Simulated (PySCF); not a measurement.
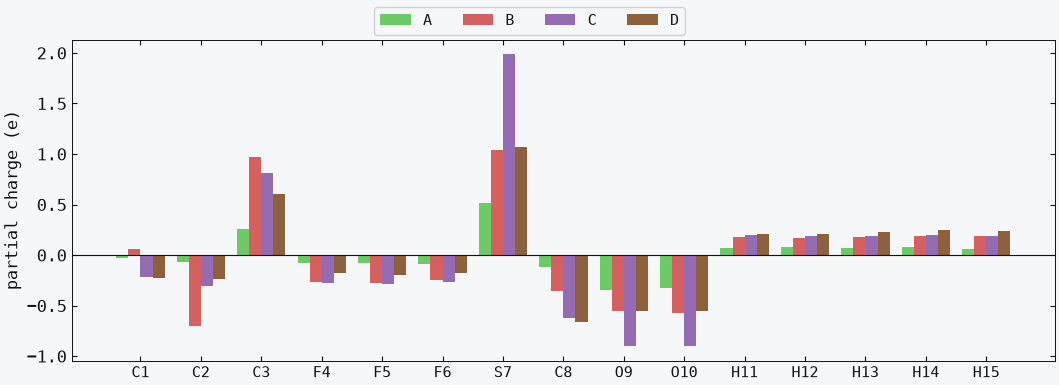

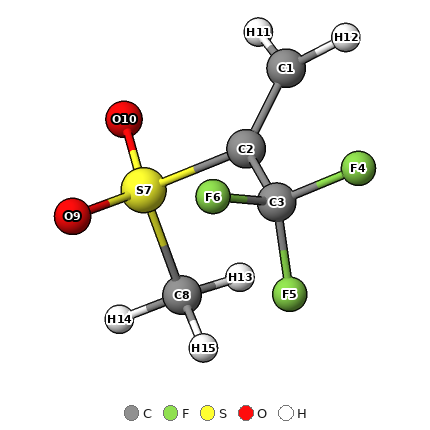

Atomic charges of C₄H₅F₃O₂S, SMILES C=C(C(F)(F)F)S(C)(=O)=O by 4 schemes, PBE0/pcSseg-1 (IEF-PCM chloroform) in PySCF 2.14.0, at a PBE0-D3(BJ)/def2-SVP geometry (no frequency check).

The schemes are ESP fit, Hirshfeld, IAO and Mulliken. Which series is which?

Answer. A: Hirshfeld (C3 0.26 e); B: Mulliken (C3 0.97 e); C: IAO (C3 0.81 e); D: ESP fit (C3 0.60 e).

Known limits of this run: one conformer of a flexible molecule.

The PBE0/pcSseg-1 NMR shielding run behind this (15 atoms in its input) needed 65 s of wall time on one thread of Arm Neoverse N1, with a peak memory of 1 GiB. The host was shared, so the time is rough.
